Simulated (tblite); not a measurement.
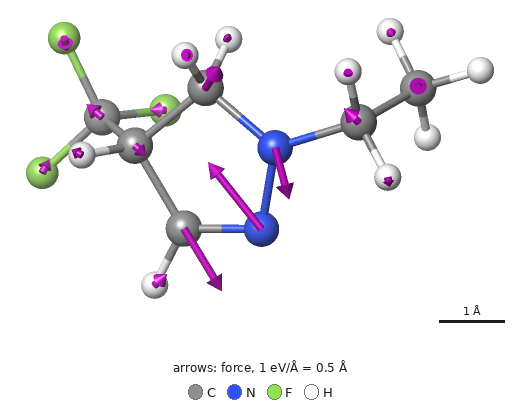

Starting geometry of C$_{6}$H$_{9}$F$_{3}$N$_{2}$ with the computed forces as purple arrows. The picture is a ball-and-stick view, seen at a tilt.

All numbers below come from tblite, GFN2-xTB geometry optimisation, gas phase. 

What follows when this structure is relaxed?

Answer. It isn't relaxed: the largest force vector, on an N atom, is 2.66 eV/Å. The final displacements have little in common with the starting forces (cosine between the two patterns 0.09). The energy falls by 23.4 kJ/mol in 99 geometry steps. The atom that moves furthest after the best rigid fit is an F atom (0.44 Å). By element the largest moves are F 0.44 Å, H 0.42 Å, C 0.29 Å, N 0.26 Å. Among the contacts that change: N–N 1.373 → 1.331 Å, C–C 1.494 → 1.524 Å, C–C 1.509 → 1.537 Å, C–N 1.297 → 1.270 Å. Bond angles that change, for instance: N–N–C 106.1° → 111.6°, C–C–H 111.4° → 107.0°, C–C–N 115.9° → 112.6°.
